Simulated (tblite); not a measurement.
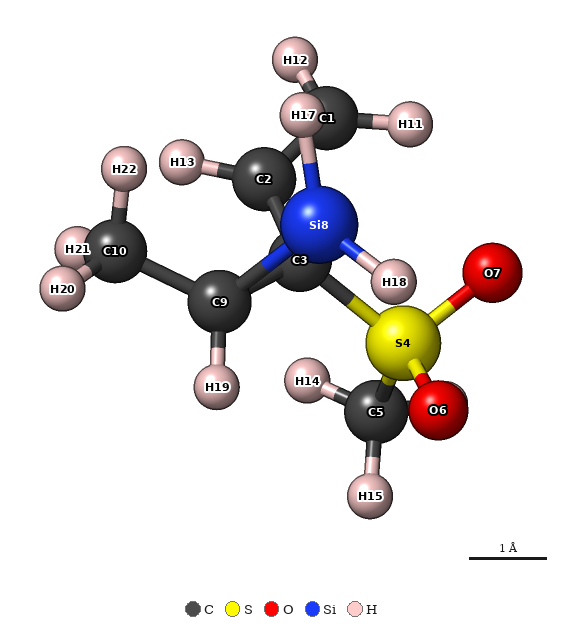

The starting structure (ball-and-stick view, seen at a tilt; atoms are numbered from 1 in the order of the input).

**Run report: C6H12O2SSi, geometry relaxation (part 1 of 4)**

System: C6H12O2SSi, SMILES C=C[C@@]1(S(C)(=O)=O)[SiH2][C@H]1C.
Method: GFN2-xTB geometry optimisation, gas phase (tblite 0.8.0).

It belongs to a series of runs on one base structure; here: H on C replaced by SO2CH3.

Input
```
{"job": {"kind": "relax", "xc": "GFN2-xTB", "basis": "xTB"}, "charge": 0, "multiplicity": 1}
C     -0.925900    -0.752900     2.107600
C     -0.318300    -0.968900     0.943500
C      0.218100     0.102700     0.080600
S     -0.794400     1.566200    -0.207500
C     -2.349300     1.209400    -0.932700
O     -0.020900     2.614000    -0.950200
O     -1.050600     2.148900     1.156200
Si     2.014600     0.635100     0.321400
C      1.147500    -0.352500    -1.001500
C      1.561800    -1.804100    -1.016200
H     -1.117100     0.238300     2.510400
H     -1.293800    -1.592900     2.698600
H     -0.212900    -2.036100     0.689800
H     -2.545700     0.130300    -0.893900
H     -2.384800     1.631800    -1.973800
H     -3.129100     1.772800    -0.346300
H      2.628500    -0.050600     1.454000
H      2.382600     1.985000    -0.023600
H      1.051600     0.097400    -2.026600
H      2.263500    -2.016300    -1.858900
H      0.733100    -2.508800    -1.062900
H      2.131000    -2.029300    -0.069500
```

The first line tells a small driver script what to run in tblite; the rest is the geometry in Å.

Machine: 1 CPU thread, shared host.

Run as:
```bash
OMP_NUM_THREADS=1 python <driver script> task.json out
```

Output
```
step      E/eV     max force
  0    -869.32010    5.645
  1    -869.81166    1.839
  2    -869.89154    0.846
  3    -869.96465    0.959
  4    -870.00569    0.702
  5    -870.04337    0.594
  6    -870.07213    0.399
  7    -870.09445    0.458
  8    -870.11428    0.382
  9    -870.13177    0.378
 10    -870.14831    0.320
 11    -870.16463    0.410
 12    -870.18160    0.399
 13    -870.19856    0.277
 14    -870.21340    0.263
 15    -870.22554    0.219
 16    -870.23544    0.192
 17    -870.24395    0.245
 18    -870.25227    0.283
 19    -870.26044    0.243
 20    -870.26739    0.184
 21    -870.27274    0.139
 22    -870.27721    0.175
 23    -870.28145    0.171
 24    -870.28545    0.143
 25    -870.28884    0.120
 26    -870.29158    0.111
 27    -870.29419    0.129
 28    -870.29731    0.141
 29    -870.30119    0.171
 30    -870.30543    0.174
 31    -870.30930    0.148
 32    -870.31244    0.134
 33    -870.31506    0.126
 34    -870.31765    0.124
 35    -870.32036    0.116
 36    -870.32281    0.107
 37    -870.32486    0.101
 38    -870.32690    0.096
 39    -870.32932    0.150
 40    -870.33203    0.173
 41    -870.33455    0.125
 42    -870.33654    0.092
 43    -870.33814    0.089
 44    -870.33959    0.100
 45    -870.34084    0.085
 46    -870.34183    0.070
 47    -870.34272    0.077
 48    -870.34366    0.076
 49    -870.34463    0.075
 50    -870.34545    0.058
 51    -870.34606    0.055
 52    -870.34660    0.056
 53    -870.34725    0.059
 54    -870.34802    0.056
 55    -870.34881    0.059
 56    -870.34960    0.062
 57    -870.35043    0.068
 58    -870.35135    0.074
 59    -870.35227    0.069
 60    -870.35314    0.060
 61    -870.35404    0.063
 62    -870.35507    0.076
 63    -870.35615    0.066
 64    -870.35703    0.065
 65    -870.35785    0.080
 66    -870.35869    0.088
 67    -870.35972    0.060
 68    -870.36032    0.060
 69    -870.36086    0.042
 70    -870.36128    0.048
 71    -870.36178    0.050
 72    -870.36234    0.045
 73    -870.36290    0.051
 74    -870.36336    0.048
 75    -870.36379    0.047
 76    -870.36427    0.054
 77    -870.36495    0.065
 78    -870.36586    0.079
 79    -870.36667    0.073
 80    -870.36739    0.064
 81    -870.36807    0.060
 82    -870.36870    0.070
 83    -870.36930    0.066
 84    -870.36982    0.059
 85    -870.37038    0.055
 86    -870.37101    0.059
 87    -870.37184    0.085
 88    -870.37293    0.088
 89    -870.37391    0.067
 90    -870.37467    0.057
 91    -870.37529    0.060
 92    -870.37598    0.084
 93    -870.37677    0.089
 94    -870.37747    0.084
 95    -870.37829    0.078
 96    -870.37914    0.062
 97    -870.38069    0.054
 98    -870.38144    0.055
 99    -870.38260    0.052
100    -870.38316    0.040
101    -870.38359    0.038
102    -870.38391    0.049
103    -870.38429    0.053
104    -870.38489    0.044
105    -870.38532    0.037
106    -870.38554    0.034
107    -870.38569    0.028
108    -870.38585    0.027
109    -870.38612    0.028
110    -870.38642    0.032
111    -870.38670    0.036
112    -870.38694    0.039
113    -870.38718    0.041
114    -870.38746    0.043
115    -870.38780    0.041
116    -870.38803    0.029
117    -870.38822    0.029
118    -870.38835    0.032
119    -870.38856    0.027
120    -870.38877    0.043
121    -870.38909    0.051
122    -870.38931    0.035
123    -870.38947    0.025
124    -870.38959    0.022
125    -870.38975    0.036
126    -870.38995    0.047
127    -870.39015    0.038
128    -870.39030    0.024
129    -870.39043    0.027
130    -870.39058    0.033
131    -870.39078    0.046
132    -870.39101    0.040
133    -870.39119    0.027
134    -870.39132    0.023
135    -870.39144    0.025
136    -870.39164    0.035
137    -870.39188    0.036
138    -870.39211    0.034
139    -870.39228    0.037
140    -870.39241    0.022
141    -870.39251    0.025
142    -870.39264    0.022
143    -870.39281    0.031
144    -870.39302    0.039
145    -870.39327    0.033
146    -870.39350    0.022
147    -870.39364    0.026
148    -870.39372    0.048
149    -870.39387    0.024
150    -870.39399    0.018
151    -870.39407    0.023
152    -870.39413    0.016
153    -870.39419    0.019
154    -870.39423    0.019
155    -870.39428    0.017
156    -870.39432    0.015
157    -870.39437    0.014
158    -870.39443    0.012
159    -870.39448    0.012
160    -870.39451    0.010
161    -870.39453    0.010
162    -870.39454    0.008
```

Trajectory as extended XYZ (Å, eV, eV/Å), 37 of the 163 frames kept, from step=0 to step=162
```
22
Properties=species:S:1:pos:R:3:forces:R:3 step=0 energy=-869.32010
C    -0.9259   -0.7529    2.1076   -0.3350   0.0230   0.3120
C    -0.3183   -0.9689    0.9435   -0.6340   0.1270   0.4790
C     0.2181    0.1027    0.0806   -0.8680  -0.8370   0.4330
S    -0.7944    1.5662   -0.2075    2.5540   3.8880   3.1980
C    -2.3493    1.2094   -0.9327   -2.0610   0.5430  -1.1100
O    -0.0209    2.6140   -0.9502   -1.2010  -2.5090   0.0300
O    -1.0506    2.1489    1.1562   -0.1360  -1.6960  -2.0920
Si    2.0146    0.6351    0.3214    0.6220   1.1770   0.4680
C     1.1475   -0.3525   -1.0015    0.8690   0.1580  -1.9480
C     1.5618   -1.8041   -1.0162    1.0390  -0.7660   0.2100
H    -1.1171    0.2383    2.5104    0.1320  -0.2740  -0.2460
H    -1.2938   -1.5929    2.6986    0.1420   0.3440  -0.1860
H    -0.2129   -2.0361    0.6898    0.1460   0.8140  -0.3110
H    -2.5457    0.1303   -0.8939    0.1070   0.5120  -0.1110
H    -2.3848    1.6318   -1.9738    0.1700  -0.6880   0.9390
H    -3.1291    1.7728   -0.3463    0.8540  -0.6990  -0.4510
H     2.6285   -0.0506    1.4540    0.0270  -0.0200  -0.1680
H     2.3826    1.9850   -0.0236    0.0580   0.0530   0.1280
H     1.0516    0.0974   -2.0266   -0.2450  -0.4330   1.0240
H     2.2635   -2.0163   -1.8589   -0.6320   0.2390   0.5940
H     0.7331   -2.5088   -1.0629   -0.0100   0.0500  -0.2820
H     2.1310   -2.0293   -0.0695   -0.5970  -0.0060  -0.9100
22
Properties=species:S:1:pos:R:3:forces:R:3 step=4 energy=-870.00569
C    -0.9516   -0.7480    2.1263   -0.0230   0.0400  -0.1460
C    -0.3572   -0.9511    0.9593    0.0020   0.1190  -0.0300
C     0.2115    0.0698    0.0831    0.0010   0.2590   0.1680
S    -0.7436    1.6057   -0.1370   -0.2900  -0.0850   0.3380
C    -2.3713    1.2277   -0.9437    0.3550   0.0330   0.1430
O    -0.0262    2.5193   -1.0035   -0.0040  -0.5040   0.1360
O    -1.0794    2.1108    1.1831    0.2860  -0.2520  -0.5900
Si    2.0127    0.6799    0.3339    0.0440   0.2630   0.1010
C     1.2021   -0.3521   -1.0161   -0.2040   0.1000   0.0290
C     1.5796   -1.8207   -1.0213   -0.0160   0.1000  -0.0600
H    -1.1137    0.2374    2.5029   -0.0970   0.2320   0.1390
H    -1.2945   -1.5828    2.7023   -0.1410  -0.0750   0.1750
H    -0.2034   -1.9790    0.6612   -0.0290   0.0180  -0.1580
H    -2.5395    0.1653   -0.9049    0.0150  -0.2100  -0.0050
H    -2.3739    1.5981   -1.9558    0.1420  -0.0010  -0.1300
H    -3.1092    1.7457   -0.3558   -0.1390   0.0870   0.1310
H     2.6356   -0.0492    1.4376    0.0530   0.0740  -0.1620
H     2.3965    2.0185   -0.0141    0.0760   0.1900   0.1120
H     1.0241    0.0807   -1.9989   -0.0990  -0.0920   0.1580
H     2.2463   -2.0138   -1.8465    0.1690  -0.0820  -0.2460
H     0.7361   -2.5000   -1.0905   -0.1660   0.0290  -0.2290
H     2.1084   -2.0428   -0.1034    0.0650  -0.2430   0.1280
22
Properties=species:S:1:pos:R:3:forces:R:3 step=9 energy=-870.13177
C    -0.9840   -0.7313    2.1312   -0.0860   0.0180   0.2500
C    -0.3714   -0.9324    0.9759    0.1050  -0.1630  -0.0150
C     0.2214    0.0890    0.1293    0.1080  -0.3620  -0.0010
S    -0.7533    1.5453   -0.1271    0.1170   0.1280  -0.0200
C    -2.3604    1.2132   -0.9309    0.0380  -0.1220  -0.0070
O     0.0010    2.3871   -1.0211    0.1490   0.1590  -0.2140
O    -1.0505    2.0869    1.1707   -0.0590   0.1770   0.1120
Si    2.0077    0.7522    0.3373    0.0300  -0.0480  -0.1460
C     1.1942   -0.3409   -0.9809    0.1850  -0.0910  -0.0380
C     1.5855   -1.8180   -1.0380   -0.0930   0.0690  -0.0170
H    -1.1347    0.2606    2.5241   -0.0060  -0.0790  -0.0280
H    -1.3269   -1.5634    2.7244   -0.1310   0.0690  -0.0420
H    -0.2159   -1.9423    0.6153   -0.1240  -0.0390   0.1560
H    -2.5284    0.1486   -0.9076   -0.1040  -0.1660   0.0120
H    -2.3213    1.5796   -1.9479    0.0420   0.0100   0.0160
H    -3.1062    1.7395   -0.3488    0.0030  -0.0380  -0.0400
H     2.6585   -0.0259    1.3889    0.0590   0.0890  -0.0620
H     2.4241    2.0941    0.0251   -0.0100   0.0680   0.0960
H     0.9783    0.0671   -1.9630   -0.0840   0.0760   0.0790
H     2.2595   -2.0145   -1.8745   -0.0740   0.1970   0.1220
H     0.7160   -2.4671   -1.1667    0.0370   0.0800  -0.0820
H     2.0960   -2.1082   -0.1175   -0.1030  -0.0320  -0.1300
22
Properties=species:S:1:pos:R:3:forces:R:3 step=14 energy=-870.21340
C    -1.0103   -0.7253    2.1620   -0.0310  -0.0290  -0.0260
C    -0.3646   -0.9570    1.0246   -0.0930   0.0400  -0.0170
C     0.2556    0.0484    0.1765   -0.0410   0.2120   0.1500
S    -0.7097    1.5219   -0.1268   -0.0850  -0.1150   0.0100
C    -2.3360    1.1569   -0.9211    0.0430   0.0470  -0.0140
O     0.0539    2.3163   -1.0678   -0.0740  -0.0600   0.0660
O    -1.0190    2.1304    1.1420    0.0850   0.0810  -0.0760
Si    2.0284    0.8002    0.2967    0.0270  -0.0370   0.0900
C     1.2067   -0.3387   -0.9612   -0.2080   0.0620   0.0230
C     1.5712   -1.8050   -1.0634    0.0500  -0.0430  -0.1030
H    -1.1554    0.2717    2.5430    0.0910  -0.0490  -0.0340
H    -1.4208   -1.5365    2.7408   -0.0670   0.0380  -0.0510
H    -0.2748   -1.9692    0.6470    0.0260  -0.0470   0.2000
H    -2.5490    0.0896   -0.9051    0.1270   0.2220  -0.0250
H    -2.2613    1.5566   -1.9268   -0.0410  -0.2020   0.0120
H    -3.0899    1.7091   -0.3642    0.1530  -0.1420  -0.0180
H     2.7094    0.0296    1.3248    0.1620  -0.0280   0.0630
H     2.4351    2.1715    0.0970   -0.0910  -0.0580  -0.0060
H     0.9121    0.0866   -1.9121   -0.0120   0.0360  -0.1020
H     2.2675   -1.9461   -1.8819    0.1000  -0.0120  -0.1170
H     0.6918   -2.4148   -1.2675   -0.0230  -0.0070  -0.0480
H     2.0488   -2.1766   -0.1583   -0.0970   0.0920   0.0240
22
Properties=species:S:1:pos:R:3:forces:R:3 step=18 energy=-870.25227
C    -1.0302   -0.7270    2.1732   -0.0700   0.0670  -0.0030
C    -0.3767   -0.9647    1.0439    0.0320  -0.0050   0.0410
C     0.2665    0.0504    0.2179   -0.0100  -0.1380  -0.0700
S    -0.6979    1.5097   -0.1222    0.0430   0.1190   0.0320
C    -2.3058    1.1389   -0.9185   -0.0470  -0.0390  -0.0290
O     0.0636    2.2787   -1.0829    0.0480  -0.0300  -0.0370
O    -0.9952    2.1727    1.1201   -0.0320  -0.0040   0.0510
Si    2.0425    0.8024    0.2948   -0.0390  -0.0880   0.0650
C     1.1828   -0.3289   -0.9549    0.0530   0.0000  -0.0260
C     1.5639   -1.7949   -1.0943   -0.0750   0.1000   0.0060
H    -1.1454    0.2725    2.5464   -0.0100   0.0940   0.0600
H    -1.4821   -1.5227    2.7391   -0.0320   0.0000  -0.0070
H    -0.2943   -1.9924    0.7075    0.0960   0.0570  -0.0630
H    -2.5335    0.0862   -0.9072    0.1370  -0.2410   0.0560
H    -2.2440    1.5092   -1.9294    0.0340   0.0210  -0.1410
H    -3.0612    1.6752   -0.3667   -0.0610   0.1210   0.1050
H     2.7693    0.0490    1.3097    0.0870  -0.0330  -0.0050
H     2.4160    2.1893    0.1274   -0.0910  -0.0890  -0.0240
H     0.8785    0.1047   -1.9038   -0.0350   0.0140   0.0710
H     2.2861   -1.9125   -1.9017   -0.0730  -0.0020   0.0710
H     0.6813   -2.3946   -1.3238    0.0680   0.0020  -0.0950
H     2.0054   -2.1820   -0.1762   -0.0230   0.0750  -0.0580
22
Properties=species:S:1:pos:R:3:forces:R:3 step=22 energy=-870.27721
C    -1.0583   -0.7134    2.1803    0.0400   0.0200   0.0010
C    -0.3812   -0.9682    1.0672    0.0110   0.0370  -0.0080
C     0.2695    0.0376    0.2379   -0.0220   0.0910  -0.0030
S    -0.6860    1.5112   -0.1167   -0.0100  -0.0620  -0.0540
C    -2.2964    1.1170   -0.9224    0.0830  -0.0230   0.0560
O     0.0816    2.2465   -1.0983    0.0130   0.0690   0.0280
O    -0.9819    2.2014    1.1123   -0.0200  -0.0410  -0.0440
Si    2.0445    0.7865    0.3102   -0.0060  -0.0340   0.0260
C     1.1707   -0.3197   -0.9514   -0.0010  -0.0040   0.0130
C     1.5481   -1.7750   -1.1175    0.0150  -0.0750   0.0000
H    -1.1426    0.2894    2.5601   -0.0930   0.0000  -0.0120
H    -1.5328   -1.5061    2.7350    0.0070   0.0740   0.0110
H    -0.2871   -1.9966    0.7366    0.0230   0.0350  -0.0530
H    -2.4874    0.0495   -0.8949    0.0580   0.0780   0.0720
H    -2.2261    1.4724   -1.9463   -0.0400  -0.0340   0.1500
H    -3.0437    1.6653   -0.3571    0.0270  -0.1050  -0.1370
H     2.8326    0.0539    1.2961    0.0040  -0.0580  -0.0390
H     2.3808    2.1816    0.1442   -0.0580  -0.0560  -0.0150
H     0.8453    0.1243   -1.8857   -0.0170   0.0720   0.0180
H     2.2881   -1.8876   -1.9053    0.0330   0.0510  -0.0190
H     0.6832   -2.3789   -1.3878   -0.0660   0.0000  -0.0380
H     1.9688   -2.1718   -0.1982    0.0160  -0.0340   0.0470
22
Properties=species:S:1:pos:R:3:forces:R:3 step=27 energy=-870.29419
C    -1.0672   -0.6970    2.1836   -0.0360   0.0150  -0.0120
C    -0.3824   -0.9578    1.0776   -0.0070   0.0330  -0.0160
C     0.2704    0.0428    0.2479    0.0210   0.0310  -0.0260
S    -0.6738    1.5144   -0.1216    0.0300   0.0860   0.0640
C    -2.2693    1.0945   -0.9124   -0.0140  -0.0170  -0.0140
O     0.0942    2.2514   -1.1012   -0.0380   0.0330   0.0210
O    -0.9827    2.2088    1.1004    0.0020   0.0100   0.0370
Si    2.0463    0.7610    0.3271    0.0850   0.0230  -0.0240
C     1.1595   -0.3183   -0.9484    0.0210   0.0320   0.0080
C     1.5370   -1.7728   -1.1327   -0.0210   0.0460  -0.0070
H    -1.1692    0.3037    2.5606   -0.0350   0.0820  -0.0500
H    -1.5596   -1.4765    2.7361    0.0130  -0.0620   0.0450
H    -0.2738   -1.9829    0.7425   -0.0270  -0.0080   0.0100
H    -2.4370    0.0291   -0.8610    0.0120  -0.0900   0.0290
H    -2.2221    1.4400   -1.9341    0.0510  -0.0400  -0.1110
H    -3.0355    1.6345   -0.3759   -0.0610  -0.0160   0.0860
H     2.8757    0.0311    1.2788   -0.0390  -0.0650  -0.0320
H     2.3385    2.1600    0.1479    0.0140   0.0250   0.0120
H     0.8261    0.1558   -1.8667    0.0520  -0.0380   0.0150
H     2.2951   -1.8593   -1.9078   -0.0040  -0.0100   0.0080
H     0.6744   -2.3683   -1.4352    0.0230  -0.0020   0.0160
H     1.9450   -2.1747   -0.2070   -0.0420  -0.0650  -0.0580
```

Timing: the GFN2-xTB geometry optimisation behind this (22 atoms in its input) took 3.1 s on one thread of Arm Neoverse N1, with a peak memory of 0.18 GiB. The machine was shared with other jobs.
